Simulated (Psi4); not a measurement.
Run report: AlBH$_{4}$O, single-point calculation

- system: AlBH$_{4}$O
- method: SCS(N)-MP2/6-31+G*, RHF, DKH2 (Psi4 1.11)

The geometry comes from this level: GFN2-xTB.

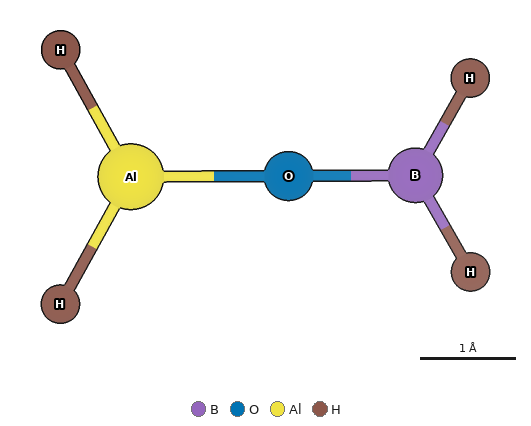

Figure 1. The structure (ball-and-stick view, seen on its broad side). Sticks mark near contacts. Bond lengths as drawn: Al–H 1.53 Å, Al–O 1.66 Å, B–H 1.18 Å and B–O 1.34 Å.

## The input (albh4o.py)
```python
import psi4

psi4.set_memory('1600 MB')
psi4.set_num_threads(1)
psi4.set_output_file('run.log', False)

with open('albh4o.xyz') as f:
    atoms = ''.join(f.readlines()[2:])
m = psi4.geometry('0 1\n' + atoms + '')

options = {'basis': '6-31+G*', 'reference': 'rhf', 'scf_type': 'cd', 'relativistic': 'dkh', 'dkh_order': 2}
psi4.set_options(options)

result = psi4.energy('scs(n)-mp2')
print(f'total energy {result:.8f} hartree = {result * 27.211386:.5f} eV')
for k, v in sorted(psi4.core.scalar_variables().items()):
    print(f'{k:45s} {v:18.10f}')
```

## File albh4o.xyz
```
7
AlBH4O
B     -1.239790     0.460500    -0.755050
O     -0.151010     0.055000    -0.092790
Al     1.203290    -0.447170     0.732080
H     -1.722060    -0.243360    -1.565440
H     -1.702020     1.516540    -0.519180
H      1.819640     0.486770     1.781480
H      1.791950    -1.828280     0.418900
```

Machine: 1 thread of Intel Xeon @ 2.50GHz (Skylake/Cascade Lake), 192 GiB of memory available, shared host.

Launch command:
```bash
python albh4o.py
```

## Output
```
h
    h
    h

    -----------------------------------------------------------------------

    Memory:     1.5 GiB
    Threads:    1
                ecpint, einsums, f̶o̶r̶t̶e̶, gauxc, gcp, g̶d̶m̶a̶, geometric, g̶p̶u̶_̶d̶f̶c̶c̶,
                i̶n̶t̶e̶g̶r̶a̶t̶o̶r̶x̶x̶, i̶p̶i̶, libefp, m̶d̶i̶, m̶p̶2̶d̶, m̶r̶c̶c̶, ooo,
                o̶p̶e̶n̶f̶e̶r̶m̶i̶o̶n̶p̶s̶i̶4̶, pcmsolver, p̶s̶i̶4̶f̶o̶c̶k̶c̶i̶, p̶s̶i̶x̶a̶s̶,
                p̶y̶e̶i̶n̶s̶u̶m̶s̶, r̶e̶s̶p̶, s̶i̶m̶i̶n̶t̶, s̶n̶s̶m̶p̶2̶,
                v̶2̶r̶d̶m̶_̶c̶a̶s̶s̶c̶f̶

Relativistic analytic gradients are not implemented yet, re-routing to finite differences.

   => Loading Basis Set <=

    Name: 6-31+G*
    Role: ORBITAL
    Keyword: BASIS

         ---------------------------------------------------------
                                   SCF
                              RHF Reference
                        1 Threads,   1525 MiB Core
         ---------------------------------------------------------

  ==> Geometry <==

    Molecular point group: c1
    Full point group: C1

    Geometry (in Angstrom), charge = 0, multiplicity = 1:

       Center              X                  Y                   Z               Mass
    ------------   -----------------  -----------------  -----------------  -----------------
         B           -1.525757169138     0.567101299544    -0.928663875807    11.009305360000
         O           -0.436977169138     0.161601299544    -0.266403875807    15.994914619570
         AL           0.917322830862    -0.340568700456     0.558466124193    26.981538530000
         H           -2.008027169138    -0.136758700456    -1.739053875807     1.007825032230
         H           -1.987987169138     1.623141299544    -0.692793875807     1.007825032230
         H            1.533672830862     0.593371299544     1.607866124193     1.007825032230
         H            1.505982830862    -1.721678700456     0.245286124193     1.007825032230

  Running in c1 symmetry.

  Rotational constants: A =      2.93215  B =      0.17435  C =      0.16457 [cm^-1]
  Rotational constants: A =  87903.77701  B =   5226.89123  C =   4933.53781 [MHz]
  Nuclear repulsion =   86.754310919700998

  Charge       = 0
  Multiplicity = 1
  Electrons    = 30
  Nalpha       = 15
  Nbeta        = 15

  ==> Algorithm <==

  SCF Algorithm Type is CD.
  DIIS enabled.
  MOM disabled.
  Fractional occupation disabled.
  Guess Type is SAD.
  Energy threshold   = 1.00e-08
  Density threshold  = 1.00e-08
  Integral threshold = 1.00e-12

  ==> Primary Basis <==

  Basis Set: 6-31+G*
    Blend: 6-31+G*
    Number of shells: 34
    Number of basis functions: 69
    Number of Cartesian functions: 69
    Spherical Harmonics?: false
    Max angular momentum: 2

   => Loading Basis Set <=

    Name: (6-31+G* AUX)
    Role: DECON
    Keyword: BASIS_RELATIVISTIC

  ==> Integral Setup <==

  ==> CDJK: Cholesky-decomposed J/K Matrices <==

    J tasked:                     Yes
    K tasked:                     Yes
    wK tasked:                     No
    Integrals threads:              1
    Memory [MiB]:                1144
    Algorithm:                   Core
    Integral Cache:              NONE
    Schwarz Cutoff:             1E-12
    Cholesky tolerance:      1.00E-04
    No. Cholesky vectors:         252

    Computing 2-order Douglas-Kroll-Hess integrals.
    Adding Douglas-Kroll-Hess corrections to the potential integrals.
  Minimum eigenvalue in the overlap matrix is 1.1398811624E-03.
  Reciprocal condition number of the overlap matrix is 1.3842254612E-04.
    Using symmetric orthogonalization.

  ==> Pre-Iterations <==

  SCF Guess: Superposition of Atomic Densities via on-the-fly atomic UHF (no occupation information).

   -------------------------
    Irrep   Nso     Nmo
   -------------------------
     A         69      69
   -------------------------
    Total      69      69
   -------------------------

  ==> Iterations <==

                        Total Energy        Delta E     RMS |[F,P]|

   @RHF iter SAD:  -343.01659801503229   -3.43017e+02   0.00000e+00
   @RHF iter   1:  -344.19839561728077   -1.18180e+00   7.41306e-03 DIIS/ADIIS
   @RHF iter   2:  -344.24849713176388   -5.01015e-02   5.40646e-03 DIIS/ADIIS
   @RHF iter   3:  -344.29801254961143   -4.95154e-02   3.06807e-04 DIIS/ADIIS
   @RHF iter   4:  -344.29832544340422   -3.12894e-04   3.22716e-05 DIIS
   @RHF iter   5:  -344.29832998616968   -4.54277e-06   8.26894e-06 DIIS
   @RHF iter   6:  -344.29833033997238   -3.53803e-07   1.81924e-06 DIIS
   @RHF iter   7:  -344.29833036441141   -2.44390e-08   4.00012e-07 DIIS
   @RHF iter   8:  -344.29833036557369   -1.16228e-09   7.09748e-08 DIIS
   @RHF iter   9:  -344.29833036561581   -4.21210e-11   1.55161e-08 DIIS
   @RHF iter  10:  -344.29833036561803   -2.21689e-12   3.14987e-09 DIIS
  Energy and wave function converged.

  ==> Post-Iterations <==

    Orbital Energies [Eh]
    ---------------------

    Doubly Occupied:

       1A    -58.609992     2A    -20.577332     3A     -7.619087
       4A     -4.920480     5A     -3.218604     6A     -3.217140
       7A     -3.214965     8A     -1.335231     9A     -0.758240
      10A     -0.601237    11A     -0.594656    12A     -0.539888
      13A     -0.526039    14A     -0.453289    15A     -0.412897

    Virtual:

      16A      0.034571    17A      0.060403    18A      0.065757
      19A      0.066898    20A      0.080900    21A      0.088429
      22A      0.106826    23A      0.125413    24A      0.140543
      25A      0.172810    26A      0.195202    27A      0.199595
      28A      0.274016    29A      0.323936    30A      0.325840
      31A      0.340977    32A      0.358834    33A      0.400939
      34A      0.425346    35A      0.442200    36A      0.462043
      37A      0.484486    38A      0.530983    39A      0.632182
      40A      0.639658    41A      0.752733    42A      0.774346
      43A      0.776928    44A      0.815082    45A      0.860628
      46A      0.879616    47A      1.092073    48A      1.193880
      49A      1.228175    50A      1.278807    51A      1.407459
      52A      1.468924    53A      1.478916    54A      1.497959
      55A      1.575049    56A      1.676271    57A      1.765618
      58A      1.935645    59A      2.023938    60A      2.124081
      61A      2.189230    62A      2.223931    63A      2.333532
      64A      2.438643    65A      2.612545    66A      2.718012
      67A      3.310500    68A      3.950518    69A      4.602239

    Final Occupation by Irrep:
              A
    DOCC [    15 ]
    NA   [    15 ]
    NB   [    15 ]

  @RHF Final Energy:  -344.29833036561803

   => Energetics <=

    Nuclear Repulsion Energy =             86.7543109197009983
    One-Electron Energy =                -648.9071250639040045
    Two-Electron Energy =                 217.8544837785850063
    Total Energy =                       -344.2983303656180283

Computation Completed

Properties will be evaluated at   0.000000,   0.000000,   0.000000 [a0]

Properties computed using the SCF density matrix

 Multipole Moments:

 ------------------------------------------------------------------------------------
     Multipole            Electronic (a.u.)      Nuclear  (a.u.)        Total (a.u.)
 ------------------------------------------------------------------------------------

 L = 1.  Multiply by 2.5417464519 to convert [e a0] to [Debye]
 Dipole X            :          0.5240735           -0.2943533            0.2297202
 Dipole Y            :         -0.1965040            0.1114919           -0.0850121
 Dipole Z            :          0.3143357           -0.1760965            0.1382392
 Magnitude           :                                                    0.2812623

 ------------------------------------------------------------------------------------

	total time  =          3 seconds =       0.05 minutes
   => Loading Basis Set <=

    Name: (6-31+G* AUX)
    Role: DECON
    Keyword: BASIS_RELATIVISTIC

 MINTS: Wrapper to libmints.

   Calculation information:
      Number of threads:                 1
      Number of atoms:                   7
      Number of AO shells:              34
      Number of SO shells:              34
      Number of primitives:             79
      Number of atomic orbitals:        69
      Number of basis functions:        69

      Number of irreps:                  1
      Integral cutoff                 1.00e-12
      Number of functions per irrep: [  69 ]

 OEINTS: Overlap, kinetic, potential, dipole, and quadrupole integrals
         stored in file 35.

      Computing two-electron integrals...done
      Computed 2827291 non-zero two-electron integrals.
        Stored in file 33.

  Module OCC Options:
  ----------------------------------------------------------------------------
  ACTIVE                        => (empty)
  BASIS_RELATIVISTIC            => (empty)
  BENCH                         => (empty)
  CACHELEVEL                    => (empty)
  CCL_ENERGY                    => (empty)
  CC_MAXITER                    => (empty)
  CC_TYPE                       => (empty)
  CEPA_OS_SCALE                 => (empty)
  CEPA_SOS_SCALE                => (empty)
  CEPA_SS_SCALE                 => (empty)
  CEPA_TYPE                     => (empty)
  CI_TYPE                       => (empty)
  CUBEPROP_BASIS_FUNCTIONS      => (empty)
  CUBEPROP_FILEPATH             => (empty)
  CUBEPROP_ISOCONTOUR_THRESHOLD => (empty)
  CUBEPROP_ORBITALS             => (empty)
  CUBEPROP_TASKS                => (empty)
  CUBIC_BASIS_TOLERANCE         => (empty)
  CUBIC_BLOCK_MAX_POINTS        => (empty)
  CUBIC_GRID_OVERAGE            => (empty)
  CUBIC_GRID_SPACING            => (empty)
  CUTOFF                        => (empty)
  DDX                           => (empty)
  DEBUG                         => (empty)
  DERTYPE                       => (empty)
  DF_BASIS_CC                   => (empty)
  DIE_IF_NOT_CONVERGED          => (empty)
  DIIS_MAX_VECS                 => (empty)
  DIIS_MIN_VECS                 => (empty)
  DKH_ORDER                     => 2               !
  DOCC                          => (empty)
  DO_DIIS                       => (empty)
  DO_LEVEL_SHIFT                => (empty)
  DO_SCS                        => (empty)
  DO_SOS                        => (empty)
  E3_SCALE                      => (empty)
  EA_POLES                      => (empty)
  EKT_EA                        => (empty)
  EKT_IP                        => (empty)
  EP_EA_POLES                   => (empty)
  EP_IP_POLES                   => (empty)
  EP_MAXITER                    => (empty)
  EXTERNAL_POTENTIAL_SYMMETRY   => (empty)
  E_CONVERGENCE                 => 1e-06           !
  FREEZE_CORE                   => (empty)
  FREEZE_CORE_POLICY            => (empty)
  FROZEN_DOCC                   => (empty)
  FROZEN_UOCC                   => (empty)
  INTEGRAL_PACKAGE              => (empty)
  IP_POLES                      => (empty)
  LEVEL_SHIFT                   => (empty)
  LITERAL_CFOUR                 => (empty)
  LS_THC_BASIS_TOLERANCE        => (empty)
  LS_THC_DF                     => (empty)
  LS_THC_PRUNING_SCHEME         => (empty)
  LS_THC_RADIAL_POINTS          => (empty)
  LS_THC_SPHERICAL_POINTS       => (empty)
  LS_THC_S_EPSILON              => (empty)
  LS_THC_WEIGHTS_TOLERANCE      => (empty)
  MAT_NUM_COLUMN_PRINT          => (empty)
  MAX_MOGRAD_CONVERGENCE        => (empty)
  MAX_RADIAL_MOMENT             => (empty)
  MBIS_D_CONVERGENCE            => (empty)
  MBIS_MAXITER                  => (empty)
  MBIS_PRUNING_SCHEME           => (empty)
  MBIS_RADIAL_POINTS            => (empty)
  MBIS_SPHERICAL_POINTS         => (empty)
  MOGRAD_DAMPING                => (empty)
  MOLDEN_WITH_VIRTUAL           => (empty)
  MO_MAXITER                    => (empty)
  MO_READ                       => (empty)
  MO_STEP_MAX                   => (empty)
  MO_WRITE                      => (empty)
  MP2_OS_SCALE                  => (empty)
  MP2_SOS_SCALE                 => (empty)
  MP2_SOS_SCALE2                => (empty)
  MP2_SS_SCALE                  => (empty)
  MP2_TYPE                      => (empty)
  MP_TYPE                       => (empty)
  NAT_ORBS                      => (empty)
  NUM_FROZEN_DOCC               => (empty)
  NUM_FROZEN_UOCC               => (empty)
  NUM_GPUS                      => (empty)
  OCC_ORBS_PRINT                => (empty)
  OEPROP                        => (empty)
  OPT_METHOD                    => (empty)
  ORBITAL_OPTIMIZER_PACKAGE     => (empty)
  ORB_OPT                       => FALSE           !
  ORB_RESP_SOLVER               => (empty)
  ORTH_TYPE                     => (empty)
  OS_SCALE                      => (empty)
  PARENT_SYMMETRY               => (empty)
  PCG_BETA_TYPE                 => (empty)
  PCG_CONVERGENCE               => (empty)
  PCG_MAXITER                   => (empty)
  PCM                           => (empty)
  PE                            => (empty)
  PRINT                         => (empty)
  PRINT_NOONS                   => (empty)
  PROPERTIES                    => (empty)
  PROPERTIES_ORIGIN             => (empty)
  PUREAM                        => (empty)
  QC_MODULE                     => (empty)
  RAS1                          => (empty)
  RAS2                          => (empty)
  RAS3                          => (empty)
  RAS4                          => (empty)
  RELATIVISTIC                  => DKH             !
  RELAXED                       => (empty)
  REMP_A                        => (empty)
  RESTRICTED_DOCC               => (empty)
  RESTRICTED_UOCC               => (empty)
  RMS_MOGRAD_CONVERGENCE        => (empty)
  R_CONVERGENCE                 => (empty)
  SCF_TYPE                      => CD              !
  SCREENING                     => (empty)
  SCS_TYPE                      => (empty)
  SOCC                          => (empty)
  SOS_TYPE                      => (empty)
  SPIN_SCALE_TYPE               => SCSN            !
  SS_SCALE                      => (empty)
  SYMMETRIZE                    => (empty)
  TPDM_ABCD_TYPE                => (empty)
  WFN                           => (empty)
  WFN_TYPE                      => OMP2            !
  WRITER_FILE_LABEL             => (empty)
  ZORA_BASIS_TOLERANCE          => (empty)
  ZORA_NR_DEBUG                 => (empty)
  ZORA_PRUNING_SCHEME           => (empty)
  ZORA_RADIAL_POINTS            => (empty)
  ZORA_SPHERICAL_POINTS         => (empty)

 ==============================================================================
 ==============================================================================
 ==============================================================================

                             MP2

 ==============================================================================
 ==============================================================================
 ==============================================================================

	MO spaces per irreps...

	IRREP   FC    OCC   VIR  FV
	==============================
	   A     0    15    54    0
	==============================

	Memory is   1600 MB
	Cost of iabc is     16 MB
	Cost of abcd is     64 MB
	Switching to the incore algorithm for iabc..
	Switching to the incore algorithm for abcd..

	Computing MP2 energy using SCF MOs (Canonical MP2)...
	==============================================================================
	Nuclear Repulsion Energy (a.u.)    :    86.75431091970100
	SCF Energy (a.u.)                  :  -344.29833036561803
	REF Energy (a.u.)                  :  -344.29833036561803
	Alpha-Alpha Contribution (a.u.)    :    -0.03724605621207
	Alpha-Beta Contribution (a.u.)     :    -0.24799721803385
	Beta-Beta Contribution (a.u.)      :    -0.03724605621207
	Scaled_SS Correlation Energy (a.u.):    -0.02483070414138
	Scaled_OS Correlation Energy (a.u.):    -0.29759666164061
	SCS-MP2 Total Energy (a.u.)        :  -344.62075773139998
	SOS-MP2 Total Energy (a.u.)        :  -344.59592702725865
	SCSN-MP2 Total Energy (a.u.)       :  -344.42943648348449
	SCS-MP2-VDW Total Energy (a.u.)    :  -344.65301286091346
	SOS-PI-MP2 Total Energy (a.u.)     :  -344.64552647086543
	MP2 Correlation Energy (a.u.)      :    -0.32248933045798
	MP2 Total Energy (a.u.)            :  -344.62081969607601
	==============================================================================

	total time  =          0 seconds =       0.00 minutes
```

## Standard output
```
total energy -344.42943648 hartree = -9372.40235 eV
CURRENT CORRELATION ENERGY                         -0.1311061179
CURRENT ENERGY                                   -344.4294364835
CURRENT REFERENCE ENERGY                         -344.2983303656
DD SOLVATION ENERGY                                 0.0000000000
HF KINETIC ENERGY                                 343.9749042102
HF POTENTIAL ENERGY                              -688.2732345758
HF TOTAL ENERGY                                  -344.2983303656
HF VIRIAL RATIO                                     2.0009402609
MP2 CORRELATION ENERGY                             -0.3224893305
MP2 DOUBLES ENERGY                                 -0.3224893305
MP2 OPPOSITE-SPIN CORRELATION ENERGY               -0.2479972180
MP2 SAME-SPIN CORRELATION ENERGY                   -0.0744921124
MP2 SINGLES ENERGY                                  0.0000000000
MP2 TOTAL ENERGY                                 -344.6208196961
NUCLEAR REPULSION ENERGY                           86.7543109197
ONE-ELECTRON ENERGY                              -648.9071250639
PCM POLARIZATION ENERGY                             0.0000000000
PE ENERGY                                           0.0000000000
SCF ITERATION ENERGY                             -344.2983303656
SCF ITERATIONS                                     10.0000000000
SCF TOTAL ENERGY                                 -344.2983303656
SCS(N)-MP2 CORRELATION ENERGY                      -0.1311061179
SCS(N)-MP2 TOTAL ENERGY                          -344.4294364835
SCS-MP2 CORRELATION ENERGY                         -0.3224273658
SCS-MP2 TOTAL ENERGY                             -344.6207577314
SCS-MP2-VDW CORRELATION ENERGY                     -0.3546824953
SCS-MP2-VDW TOTAL ENERGY                         -344.6530128609
SOS-MP2 CORRELATION ENERGY                         -0.2975966616
SOS-MP2 TOTAL ENERGY                             -344.5959270273
SOS-PI-MP2 CORRELATION ENERGY                      -0.3471961052
SOS-PI-MP2 TOTAL ENERGY                          -344.6455264709
TWO-ELECTRON ENERGY                               217.8544837786
```

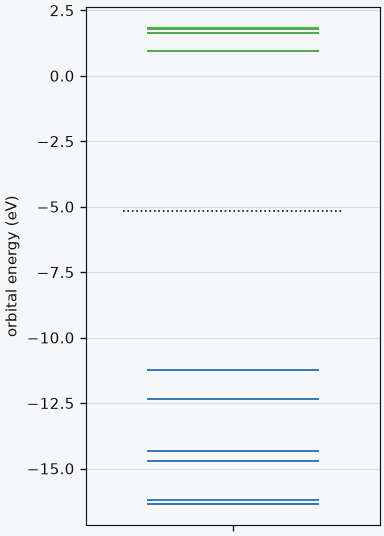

Figure 2. Orbital energies near the frontier (SCF reference); the dotted line parts filled from empty levels, and levels within 0.02 eV of each other stand side by side. Highest filled −11.24 eV, lowest empty 0.94 eV, 12.18 eV apart.

## Key numbers

| quantity | value |
| --- | --- |
| outcome | converged |
| total energy | −344.429436 hartree |
| SCF energy | −344.298330 hartree |
| MP2 energy | −344.620820 hartree |
| correlation energy | −0.131106 hartree |
| basis functions | 69 |
| HOMO of the SCF reference | −11.24 eV |
| LUMO of the SCF reference | 0.94 eV |
| wall time | 6 s |
| peak memory | 0.3 GiB |
